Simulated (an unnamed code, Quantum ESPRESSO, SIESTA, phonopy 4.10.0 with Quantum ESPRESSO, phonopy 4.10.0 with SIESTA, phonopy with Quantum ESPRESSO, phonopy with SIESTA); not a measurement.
# W2CF2 (P-3m1): zone-centre modes from displaced atoms

Wanted: relaxed cell and Γ modes of W2CF2 (P-3m1), from more than one program.

Main program and level: Quantum ESPRESSO 7.5; DFT LDA, scalar-relativistic, plane waves, JTH PAW pseudopotentials (first level).

**1. The structure**

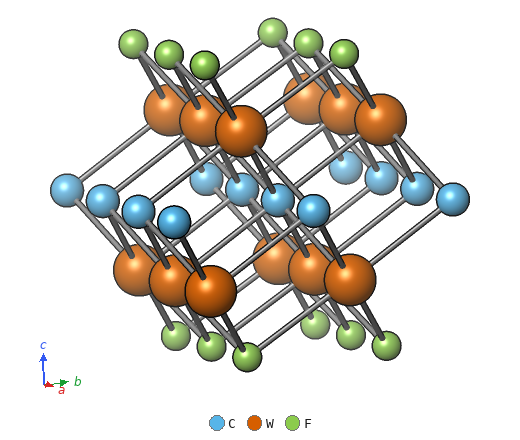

The starting structure, seen slightly off an axis (carbon blue, tungsten orange, fluorine green). 3×2×1 cells are drawn. Some periodic images of atoms are drawn too.

The cell holds 5 atoms: 1 C, 2 W and 2 F. Cell: a = 2.900 Å, b = 2.900 Å, c = 20.000 Å, α = 90.0°, β = 90.0°, γ = 120.0°. Vacuum lies along c.

As a file:

```cif
data_structure
_symmetry_space_group_name_H-M 'P 1'
_symmetry_Int_Tables_number 1
_cell_length_a 2.9000
_cell_length_b 2.9000
_cell_length_c 20.0000
_cell_angle_alpha 90.000
_cell_angle_beta 90.000
_cell_angle_gamma 120.000
_cell_volume 145.67
loop_
_atom_site_label
_atom_site_type_symbol
_atom_site_fract_x
_atom_site_fract_y
_atom_site_fract_z
_atom_site_occupancy
C1 C 0.00000 0.00000 0.50000 1
W2 W 0.33333 0.66667 0.56000 1
W3 W 0.66667 0.33333 0.44000 1
F4 F 0.66667 0.33333 0.61750 1
F5 F 0.33333 0.66667 0.38250 1
```

**2. A probe with smearing**

A cheap run with smearing and empty bands tells whether the crystal has a gap, which sets the smearing width and the k meshes later on.

This step: DFT LDA, scalar-relativistic, plane waves, PAW; PAW set soft_1 (unnamed code).

File input.yaml:

```yaml
crystal:
  lattice:
    - [2.9, 0.0, 0.0]
    - [-1.45, 2.51147, 0.0]
    - [0.0, 0.0, 20.0]
  atoms:
    - { symbol: C, position: [0.0, 0.0, 0.5] }
    - { symbol: W, position: [0.333333, 0.666667, 0.56] }
    - { symbol: W, position: [0.666667, 0.333333, 0.44] }
    - { symbol: F, position: [0.666667, 0.333333, 0.6175] }
    - { symbol: F, position: [0.333333, 0.666667, 0.3825] }
kpoints:
  mp_grid: { grid: [9, 9, 1] }
hamiltonian:
  xc: lda
  pseudopotentials: { kind: paw, paw: { folder: soft_1 }, xc_functional: pbe }
scf:
  occupations: { method: gaussian, width: 0.1 }
output:
  forces: true
  stress: true
  eigenvalues: true
```

Run with:

```bash
$ dft run input.yaml --threads 4 --pin off --max-ram 9216MiB --backend cpu --events-out ev --progress --plain --runs-dir out
```

The runs that follow: relaxing the cell, Quantum ESPRESSO LDA; displaced cells, Quantum ESPRESSO LDA (own cell); force constants by phonopy, Quantum ESPRESSO LDA (own cell); the level's own cell, SIESTA LDA TZP; displaced cells, SIESTA LDA TZP (own cell); force constants by phonopy, SIESTA LDA TZP (own cell); side by side: Quantum ESPRESSO LDA JTH PAW 50 (own cell) and SIESTA LDA TZP (own cell); all levels side by side. Settings of the main run: X LDA, P JTH PAW, cutoff 50 Ry, smearing width 0.00735 Ry, 15×15×1 k-mesh, own relaxed cell on, 1×1×1 supercell, displacement 0.02 Å, n displaced cells 8.

Q: Predict the highest and lowest optical mode, Quantum ESPRESSO LDA JTH PAW 50 (own cell); and highest optical zone-centre mode (first level).

With Quantum ESPRESSO LDA the optical modes of W2CF2 at the zone centre run from 121 to 758 cm⁻¹, so it is stable at Γ. Each in its own relaxed cell, SIESTA LDA TZP misses Quantum ESPRESSO LDA JTH PAW 50 by 2.7 % of its highest frequency (root mean square). The levels ran on unlike k meshes (12×12×1 and 15×15×1), which enters the differences in a metal.

- highest and lowest optical mode, Quantum ESPRESSO LDA JTH PAW 50 (own cell): 758 and 121 cm⁻¹
- highest and lowest optical mode, SIESTA LDA TZP (own cell): 768 and 136 cm⁻¹
- highest optical zone-centre mode (no LO-TO term) (first level): 758.0 cm⁻¹

Where modes are paired by rank, a crossing of modes can hide larger changes than these shares show. No row of the table has an imaginary mode at the zone centre; other wavevectors were not solved. These are harmonic frequencies at zero temperature: anharmonic shifts and linewidths and thermal expansion are left out. Spin-orbit coupling is left out, which can matter for the heavy elements here. The sheet is repeated along c with vacuum between and no cut of the Coulomb interaction. In a metal the frequencies hang on the k mesh and the smearing, most of all near Kohn anomalies. The unnamed code's run uses PAW files made for PBE under another functional. The sheet was typed on a prototype. The electrons are smeared by 0.1 eV in the forces, which acts like an electron temperature; in a metal or semimetal, modes can move by several per cent with it and with the k mesh.

Wall times in the study that this comes from, which may hold more runs than are used here (LDA, W2CF2, 5 atoms), all on 4 threads of Arm Neoverse V2, shared host:

| program | run | k-mesh | cutoff | basis | supercell | wall time |
| --- | --- | --- | --- | --- | --- | --- |
| unnamed code | SCF | 9×9×1 | 420 eV | – | – | 1.1 s |

[Host names and launcher messages were left out of these logs when they were recorded.]

[Logs are printed without paths, hosts, clocks, repeated set-up lines and the standing remarks that a program may print on its own settings, such as how far it seeks lower states.]

[Hosts, paths, dates, database ids (printed as entryN), source tags and the programs' standing remarks are cut or masked in the printed files.]
